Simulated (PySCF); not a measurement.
# C5H7F: core binding energies at several levels of theory, part 3 of 4

PySCF 2.14.0. Atoms count from 0. The steps go on from the part before.

### 7 X-ray photoelectron lines: HF, X2C

The job: settings as JSON, then the geometry in Å.

```
{"job": {"kind": "xps", "xc": "HF"}, "charge": 0, "multiplicity": 1}
C     -2.301532     0.221064     0.412819
C     -0.959240     0.486515    -0.176189
C      0.165613    -0.187380     0.115889
C      1.461866     0.094167    -0.468563
C      2.569084    -0.588766    -0.162982
F      3.746623    -0.311449    -0.713691
H     -3.050922     0.020709    -0.371569
H     -2.284248    -0.640054     1.097110
H     -2.670411     1.095907     0.975734
H     -0.896401     1.303864    -0.906370
H      0.116585    -1.007597     0.843838
H      1.545106     0.905814    -1.198712
H      2.616471    -1.418996     0.549386
```

With the program's defaults for keys left out, this is: delta-SCF UKS HF, pcX-2 on the ionised atom, pcseg-1 elsewhere, spin-free X2C.

Standard output:

```text
ground state, core basis on atom 0 (C), 150 functions
  cycle   1  E = -292.81140810  |g| = 5.52e-01
  cycle   2  E = -292.88836852  |g| = 2.65e-01
  cycle   3  E = -292.90256231  |g| = 7.45e-02
  cycle   4  E = -292.90430161  |g| = 1.52e-02
  cycle   5  E = -292.90438617  |g| = 4.32e-03
  cycle   6  E = -292.90439756  |g| = 1.68e-03
  cycle   7  E = -292.90439925  |g| = 7.33e-04
  cycle   8  E = -292.90439958  |g| = 2.07e-04
  E(ground) = -292.90439958 Eh
hole in C 1s of atom 0
  cycle   1  E = -281.66706695  |g| = 1.49e+00
  cycle   2  E = -282.03299581  |g| = 7.38e-01
  cycle   3  E = -282.21216733  |g| = 1.05e-01
  cycle   4  E = -282.21713186  |g| = 2.94e-02
  cycle   5  E = -282.21778225  |g| = 1.66e-02
  cycle   6  E = -282.21830027  |g| = 8.72e-03
  cycle   7  E = -282.21848709  |g| = 3.75e-03
  cycle   8  E = -282.21852443  |g| = 2.43e-03
  cycle   9  E = -282.21854416  |g| = 2.04e-03
  cycle  10  E = -282.21855903  |g| = 2.04e-03
  cycle  11  E = -282.21856146  |g| = 2.05e-03
  cycle  12  E = -282.21848849  |g| = 1.77e-03
  cycle  13  E = -282.21842383  |g| = 1.43e-03
  cycle  14  E = -282.21840235  |g| = 1.21e-03
  cycle  15  E = -282.21839778  |g| = 9.16e-04
  cycle  16  E = -282.21839881  |g| = 5.37e-04
  cycle  17  E = -282.21839971  |g| = 2.04e-04
  E(ion) = -282.21839971 Eh   <S^2> = 0.7943   hole on atom = 1.000   binding energy = 290.781 eV
ground state, core basis on atom 1 (C), 150 functions
  cycle   1  E = -292.90786576  |g| = 2.70e-02
  cycle   2  E = -292.90794534  |g| = 4.43e-03
  cycle   3  E = -292.90795052  |g| = 2.18e-03
  cycle   4  E = -292.90795173  |g| = 3.71e-04
  E(ground) = -292.90795173 Eh
hole in C 1s of atom 1
  cycle   1  E = -281.66021306  |g| = 1.50e+00
  cycle   2  E = -281.93258688  |g| = 9.49e-01
  cycle   3  E = -282.24011358  |g| = 1.33e-01
  cycle   4  E = -282.25014775  |g| = 3.83e-02
  cycle   5  E = -282.25172268  |g| = 2.30e-02
  cycle   6  E = -282.25298814  |g| = 1.58e-02
  cycle   7  E = -282.25379493  |g| = 1.25e-02
  cycle   8  E = -282.25459834  |g| = 1.02e-02
  cycle   9  E = -282.25565674  |g| = 7.39e-03
  cycle  10  E = -282.25620368  |g| = 5.91e-03
  cycle  11  E = -282.25654157  |g| = 4.84e-03
  cycle  12  E = -282.25686693  |g| = 2.90e-03
  cycle  13  E = -282.25697258  |g| = 1.41e-03
  cycle  14  E = -282.25697960  |g| = 5.68e-04
  cycle  15  E = -282.25698084  |g| = 2.91e-04
  E(ion) = -282.25698084 Eh   <S^2> = 1.0911   hole on atom = 1.000   binding energy = 289.828 eV
ground state, core basis on atom 2 (C), 150 functions
  cycle   1  E = -292.90756523  |g| = 2.81e-02
  cycle   2  E = -292.90765640  |g| = 7.85e-03
  cycle   3  E = -292.90766896  |g| = 4.00e-03
  cycle   4  E = -292.90767299  |g| = 4.09e-04
  E(ground) = -292.90767299 Eh
hole in C 1s of atom 2
  cycle   1  E = -281.66039566  |g| = 1.50e+00
  cycle   2  E = -281.96528573  |g| = 8.81e-01
  cycle   3  E = -282.22428029  |g| = 1.33e-01
  cycle   4  E = -282.23296199  |g| = 3.96e-02
  cycle   5  E = -282.23426282  |g| = 2.20e-02
  cycle   6  E = -282.23557371  |g| = 1.62e-02
  cycle   7  E = -282.23667431  |g| = 1.34e-02
  cycle   8  E = -282.23767662  |g| = 1.18e-02
  cycle   9  E = -282.23889301  |g| = 9.51e-03
  cycle  10  E = -282.23981093  |g| = 8.09e-03
  cycle  11  E = -282.24030427  |g| = 7.29e-03
  cycle  12  E = -282.24090127  |g| = 6.10e-03
  cycle  13  E = -282.24151398  |g| = 3.47e-03
  cycle  14  E = -282.24155938  |g| = 1.35e-03
  cycle  15  E = -282.24156818  |g| = 6.14e-04
  cycle  16  E = -282.24156880  |g| = 2.11e-04
  E(ion) = -282.24156880 Eh   <S^2> = 1.1836   hole on atom = 1.000   binding energy = 290.239 eV
ground state, core basis on atom 3 (C), 150 functions
  cycle   1  E = -292.90865375  |g| = 2.96e-02
  cycle   2  E = -292.90878235  |g| = 5.70e-03
  cycle   3  E = -292.90879350  |g| = 2.68e-03
  cycle   4  E = -292.90879564  |g| = 6.70e-04
  cycle   5  E = -292.90879592  |g| = 2.51e-04
  E(ground) = -292.90879592 Eh
hole in C 1s of atom 3
  cycle   1  E = -281.66093039  |g| = 1.50e+00
  cycle   2  E = -281.97029622  |g| = 8.65e-01
  cycle   3  E = -282.21735027  |g| = 1.39e-01
  cycle   4  E = -282.22619436  |g| = 4.12e-02
  cycle   5  E = -282.22749845  |g| = 2.25e-02
  cycle   6  E = -282.22882274  |g| = 1.76e-02
  cycle   7  E = -282.22999295  |g| = 1.50e-02
  cycle   8  E = -282.23151688  |g| = 1.36e-02
  cycle   9  E = -282.23317831  |g| = 1.11e-02
  cycle  10  E = -282.23449346  |g| = 9.03e-03
  cycle  11  E = -282.23500687  |g| = 7.95e-03
  cycle  12  E = -282.23563964  |g| = 6.08e-03
  cycle  13  E = -282.23603268  |g| = 4.26e-03
  cycle  14  E = -282.23616710  |g| = 2.11e-03
  cycle  15  E = -282.23617932  |g| = 1.22e-03
  cycle  16  E = -282.23618891  |g| = 5.44e-04
  cycle  17  E = -282.23619106  |g| = 1.54e-04
  E(ion) = -282.23619106 Eh   <S^2> = 1.2252   hole on atom = 1.000   binding energy = 290.416 eV
ground state, core basis on atom 4 (C), 150 functions
  cycle   1  E = -292.91178002  |g| = 3.31e-02
  cycle   2  E = -292.91192384  |g| = 9.43e-03
  cycle   3  E = -292.91194187  |g| = 4.35e-03
  cycle   4  E = -292.91194651  |g| = 5.02e-04
  cycle   5  E = -292.91194668  |g| = 1.83e-04
  E(ground) = -292.91194668 Eh
hole in C 1s of atom 4
  cycle   1  E = -281.58399295  |g| = 1.49e+00
  cycle   2  E = -281.86763158  |g| = 9.54e-01
  cycle   3  E = -282.16164789  |g| = 1.46e-01
  cycle   4  E = -282.17291353  |g| = 4.93e-02
  cycle   5  E = -282.17485983  |g| = 2.61e-02
  cycle   6  E = -282.17625138  |g| = 1.56e-02
  cycle   7  E = -282.17696035  |g| = 1.14e-02
  cycle   8  E = -282.17756033  |g| = 8.90e-03
  cycle   9  E = -282.17821244  |g| = 6.16e-03
  cycle  10  E = -282.17850625  |g| = 4.71e-03
  cycle  11  E = -282.17871797  |g| = 3.83e-03
  cycle  12  E = -282.17892548  |g| = 2.29e-03
  cycle  13  E = -282.17898559  |g| = 1.27e-03
  cycle  14  E = -282.17899687  |g| = 5.44e-04
  cycle  15  E = -282.17899811  |g| = 2.55e-04
  E(ion) = -282.17899811 Eh   <S^2> = 1.0036   hole on atom = 1.000   binding energy = 292.058 eV
ground state, core basis on atom 5 (F), 150 functions
  cycle   1  E = -292.96106329  |g| = 3.98e-02
  cycle   2  E = -292.96117928  |g| = 8.78e-03
  cycle   3  E = -292.96119143  |g| = 4.96e-03
  cycle   4  E = -292.96119523  |g| = 7.41e-04
  cycle   5  E = -292.96119556  |g| = 2.19e-04
  E(ground) = -292.96119556 Eh
hole in F 1s of atom 5
  cycle   1  E = -266.62897551  |g| = 2.56e+00
  cycle   2  E = -267.30257262  |g| = 1.17e+00
  cycle   3  E = -267.52907881  |g| = 8.87e-02
  cycle   4  E = -267.53210065  |g| = 2.69e-02
  cycle   5  E = -267.53263128  |g| = 1.35e-02
  cycle   6  E = -267.53285131  |g| = 4.44e-03
  cycle   7  E = -267.53287815  |g| = 1.51e-03
  cycle   8  E = -267.53288252  |g| = 9.43e-04
  cycle   9  E = -267.53288549  |g| = 8.82e-04
  cycle  10  E = -267.53288800  |g| = 8.69e-04
  cycle  11  E = -267.53289037  |g| = 8.71e-04
  cycle  12  E = -267.53288624  |g| = 8.64e-04
  cycle  13  E = -267.53287672  |g| = 8.42e-04
  cycle  14  E = -267.53286045  |g| = 7.78e-04
  cycle  15  E = -267.53282811  |g| = 6.08e-04
  cycle  16  E = -267.53280532  |g| = 5.00e-04
  cycle  17  E = -267.53280080  |g| = 3.52e-04
  E(ion) = -267.53280080 Eh   <S^2> = 0.7770   hole on atom = 1.000   binding energy = 691.942 eV
```

Run time: 35 s. Hardware: 1 thread of Arm Neoverse V1, shared host; peak memory 0.55 GiB.

Binding energies by hole, beside the orbital energy of the ground state; the difference holds orbital relaxation and, for a density functional, its self-interaction error:

| hole | stands for | environment | ΔSCF (eV) | −ε (eV) | ⟨S²⟩ |
| --- | --- | --- | --- | --- | --- |
| C1s on C0 | C0 | allylic methyl carbon | 290.78 | 305.8 | 0.794 |
| C1s on C1 | C1 | alkene CH | 289.83 (doubtful) | 306.1 | 1.091 |
| C1s on C2 | C2 | alkene CH | 290.24 (doubtful) | 306.1 | 1.184 |
| C1s on C3 | C3 | alkene CH | 290.42 (doubtful) | 306.1 | 1.225 |
| C1s on C4 | C4 | alkene CH bonded to F | 292.06 (doubtful) | 308.2 | 1.004 |
| F1s on F5 | F5 | vinylic fluorine | 691.94 | 716.5 | 0.777 |

Doubtful: the ion did not converge, its hole moved, or its ⟨S²⟩ is well above 0.75.

### 8 Core-electron binding energies: SCAN, X2C

Settings changed since step 7:

```diff
@@ -1,2 +1,2 @@
-{"job": {"kind": "xps", "xc": "HF"}, "charge": 0, "multiplicity": 1}
+{"job": {"kind": "xps", "basis": "pcX-1"}, "charge": 0, "multiplicity": 1}
 C     -2.301532     0.221064     0.412819
```

Level: delta-SCF UKS SCAN, pcX-1 on the ionised atom, pcseg-1 elsewhere, spin-free X2C.

Standard output:

```text
ground state, core basis on atom 0 (C), 129 functions
  cycle   1  E = -294.44516853  |g| = 5.43e-01
  cycle   2  E = -294.34532991  |g| = 8.11e-01
  cycle   3  E = -294.50120252  |g| = 2.16e-01
  cycle   4  E = -294.51543909  |g| = 5.57e-02
  cycle   5  E = -294.51603731  |g| = 2.70e-02
  cycle   6  E = -294.51619686  |g| = 5.16e-03
  cycle   7  E = -294.51620121  |g| = 2.85e-03
  cycle   8  E = -294.51620333  |g| = 1.01e-03
  cycle   9  E = -294.51620339  |g| = 3.49e-04
  E(ground) = -294.52171956 Eh
hole in C 1s of atom 0
  cycle   1  E = -283.27204274  |g| = 1.50e+00
  cycle   2  E = -282.59390228  |g| = 1.76e+00
  cycle   3  E = -283.69849228  |g| = 4.81e-01
  cycle   4  E = -283.72100349  |g| = 4.22e-01
  cycle   5  E = -283.82657815  |g| = 6.75e-02
  cycle   6  E = -283.82738764  |g| = 5.60e-02
  cycle   7  E = -283.82909863  |g| = 1.37e-02
  cycle   8  E = -283.82918805  |g| = 4.47e-03
  cycle   9  E = -283.82920069  |g| = 2.73e-03
  cycle  10  E = -283.82920636  |g| = 1.43e-03
  cycle  11  E = -283.82921221  |g| = 9.01e-04
  cycle  12  E = -283.82921571  |g| = 7.41e-04
  cycle  13  E = -283.82921837  |g| = 5.70e-04
  cycle  14  E = -283.82922219  |g| = 3.26e-04
  E(ion) = -283.83405732 Eh   <S^2> = 0.7696   hole on atom = 1.000   binding energy = 290.826 eV
ground state, core basis on atom 1 (C), 129 functions
  cycle   1  E = -294.51658896  |g| = 4.82e-02
  cycle   2  E = -294.51563012  |g| = 7.61e-02
  cycle   3  E = -294.51700072  |g| = 2.03e-02
  cycle   4  E = -294.51712095  |g| = 5.08e-03
  cycle   5  E = -294.51712864  |g| = 2.27e-03
  cycle   6  E = -294.51712850  |g| = 4.50e-04
  E(ground) = -294.52289066 Eh
hole in C 1s of atom 1
  cycle   1  E = -283.26710013  |g| = 1.51e+00
  cycle   2  E = -282.02042271  |g| = 2.06e+00
  cycle   3  E = -283.65381626  |g| = 6.02e-01
  cycle   4  E = -283.75670334  |g| = 4.06e-01
  cycle   5  E = -283.84648907  |g| = 1.43e-01
  cycle   6  E = -283.85526535  |g| = 5.55e-02
  cycle   7  E = -283.85685422  |g| = 1.37e-02
  cycle   8  E = -283.85696532  |g| = 8.28e-03
  cycle   9  E = -283.85702264  |g| = 3.90e-03
  cycle  10  E = -283.85705834  |g| = 2.68e-03
  cycle  11  E = -283.85707422  |g| = 1.21e-03
  cycle  12  E = -283.85707851  |g| = 4.37e-04
  E(ion) = -283.86218199 Eh   <S^2> = 0.8060   hole on atom = 1.000   binding energy = 290.093 eV
ground state, core basis on atom 2 (C), 129 functions
  cycle   1  E = -294.51641016  |g| = 5.56e-02
  cycle   2  E = -294.51325907  |g| = 1.19e-01
  cycle   3  E = -294.51712860  |g| = 1.18e-02
  cycle   4  E = -294.51715598  |g| = 7.49e-03
  cycle   5  E = -294.51717083  |g| = 2.80e-03
  cycle   6  E = -294.51717215  |g| = 6.08e-04
  cycle   7  E = -294.51717246  |g| = 1.78e-04
  E(ground) = -294.52300425 Eh
hole in C 1s of atom 2
  cycle   1  E = -283.26492394  |g| = 1.51e+00
  cycle   2  E = -282.35203510  |g| = 1.94e+00
  cycle   3  E = -283.71379206  |g| = 5.13e-01
  cycle   4  E = -283.78292501  |g| = 3.49e-01
  cycle   5  E = -283.83577110  |g| = 1.00e-01
  cycle   6  E = -283.83948779  |g| = 3.84e-02
  cycle   7  E = -283.84020800  |g| = 1.68e-02
  cycle   8  E = -283.84042454  |g| = 8.94e-03
  cycle   9  E = -283.84054583  |g| = 5.85e-03
  cycle  10  E = -283.84062371  |g| = 4.89e-03
  cycle  11  E = -283.84070306  |g| = 2.87e-03
  cycle  12  E = -283.84072737  |g| = 1.54e-03
  cycle  13  E = -283.84073575  |g| = 7.59e-04
  cycle  14  E = -283.84073806  |g| = 4.11e-04
  E(ion) = -283.84582989 Eh   <S^2> = 0.8321   hole on atom = 1.000   binding energy = 290.541 eV
ground state, core basis on atom 3 (C), 129 functions
  cycle   1  E = -294.51691769  |g| = 4.40e-02
  cycle   2  E = -294.51600345  |g| = 7.23e-02
  cycle   3  E = -294.51725804  |g| = 1.73e-02
  cycle   4  E = -294.51734119  |g| = 5.84e-03
  cycle   5  E = -294.51735386  |g| = 1.09e-03
  cycle   6  E = -294.51735307  |g| = 4.08e-04
  E(ground) = -294.52338138 Eh
hole in C 1s of atom 3
  cycle   1  E = -283.26586039  |g| = 1.51e+00
  cycle   2  E = -282.34141771  |g| = 1.97e+00
  cycle   3  E = -283.67353432  |g| = 6.18e-01
  cycle   4  E = -283.78588587  |g| = 3.51e-01
  cycle   5  E = -283.83234071  |g| = 8.09e-02
  cycle   6  E = -283.83446107  |g| = 4.23e-02
  cycle   7  E = -283.83546134  |g| = 1.86e-02
  cycle   8  E = -283.83573537  |g| = 7.80e-03
  cycle   9  E = -283.83589648  |g| = 6.66e-03
  cycle  10  E = -283.83599006  |g| = 4.66e-03
  cycle  11  E = -283.83610386  |g| = 3.11e-03
  cycle  12  E = -283.83613039  |g| = 1.66e-03
  cycle  13  E = -283.83614627  |g| = 1.04e-03
  cycle  14  E = -283.83614891  |g| = 6.24e-04
  cycle  15  E = -283.83615012  |g| = 1.68e-04
  E(ion) = -283.84182611 Eh   <S^2> = 0.8467   hole on atom = 1.000   binding energy = 290.660 eV
ground state, core basis on atom 4 (C), 129 functions
  cycle   1  E = -294.51601207  |g| = 4.46e-02
  cycle   2  E = -294.51439093  |g| = 8.77e-02
  cycle   3  E = -294.51639886  |g| = 1.31e-02
  cycle   4  E = -294.51643749  |g| = 7.38e-03
  cycle   5  E = -294.51645057  |g| = 2.20e-03
  cycle   6  E = -294.51645218  |g| = 6.54e-04
  cycle   7  E = -294.51645016  |g| = 1.57e-04
  E(ground) = -294.52266138 Eh
hole in C 1s of atom 4
  cycle   1  E = -283.19098513  |g| = 1.50e+00
  cycle   2  E = -278.35598293  |g| = 2.84e+00
  cycle   3  E = -281.80143038  |g| = 1.80e+00
  cycle   4  E = -283.66563767  |g| = 5.07e-01
  cycle   5  E = -283.70282992  |g| = 3.65e-01
  cycle   6  E = -283.76256722  |g| = 1.57e-01
  cycle   7  E = -283.77543548  |g| = 3.39e-02
  cycle   8  E = -283.77601542  |g| = 1.29e-02
  cycle   9  E = -283.77612347  |g| = 5.43e-03
  cycle  10  E = -283.77615348  |g| = 3.34e-03
  cycle  11  E = -283.77617195  |g| = 1.70e-03
  cycle  12  E = -283.77618045  |g| = 1.11e-03
  cycle  13  E = -283.77618312  |g| = 6.61e-04
  cycle  14  E = -283.77618324  |g| = 3.00e-04
  E(ion) = -283.78300472 Eh   <S^2> = 0.7965   hole on atom = 1.000   binding energy = 292.241 eV
ground state, core basis on atom 5 (F), 129 functions
  cycle   1  E = -294.51311098  |g| = 4.20e-02
  cycle   2  E = -294.51232942  |g| = 5.91e-02
  cycle   3  E = -294.51319852  |g| = 2.20e-02
  cycle   4  E = -294.51332920  |g| = 1.01e-02
  cycle   5  E = -294.51335179  |g| = 1.74e-03
  cycle   6  E = -294.51335326  |g| = 3.96e-04
  E(ground) = -294.52090113 Eh
hole in F 1s of atom 5
  cycle   1  E = -268.15317655  |g| = 2.57e+00
  cycle   2  E = -266.24060226  |g| = 2.61e+00
  cycle   3  E = -267.57017332  |g| = 1.44e+00
  cycle   4  E = -268.87960994  |g| = 5.39e-01
  cycle   5  E = -268.97989895  |g| = 3.23e-01
  cycle   6  E = -269.02902172  |g| = 1.53e-01
  cycle   7  E = -269.04115718  |g| = 2.24e-02
  cycle   8  E = -269.04139431  |g| = 1.30e-02
  cycle   9  E = -269.04147874  |g| = 3.17e-03
  cycle  10  E = -269.04148343  |g| = 1.60e-03
  cycle  11  E = -269.04148493  |g| = 4.85e-04
  E(ion) = -269.05494722 Eh   <S^2> = 0.7564   hole on atom = 1.000   binding energy = 692.964 eV
```

Wall time 37 s (1 thread of Arm Neoverse V1, shared host); peak memory 0.55 GiB.

Binding energies by hole, beside the orbital energy of the ground state; the difference holds orbital relaxation and, for a density functional, its self-interaction error:

| hole | stands for | environment | ΔSCF (eV) | −ε (eV) | ⟨S²⟩ |
| --- | --- | --- | --- | --- | --- |
| C1s on C0 | C0 | allylic methyl carbon | 290.83 | 273.6 | 0.770 |
| C1s on C1 | C1 | alkene CH | 290.09 | 273.8 | 0.806 |
| C1s on C2 | C2 | alkene CH | 290.54 | 273.8 | 0.832 |
| C1s on C3 | C3 | alkene CH | 290.66 | 273.8 | 0.847 |
| C1s on C4 | C4 | alkene CH bonded to F | 292.24 | 275.8 | 0.796 |
| F1s on F5 | F5 | vinylic fluorine | 692.96 | 666.8 | 0.756 |

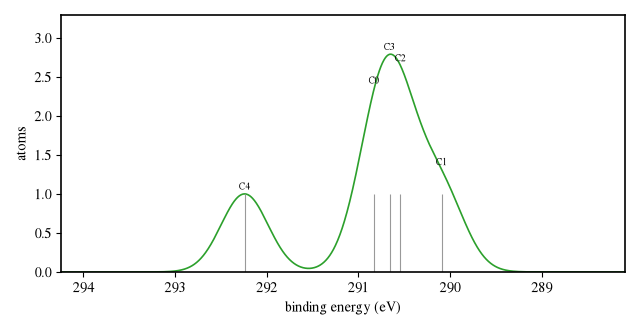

The C1s photoelectron lines, weighted by the number of atoms. Lines are broadened to a width of 0.60 eV (Gaussian).

(Continued in part 4 of 4.)
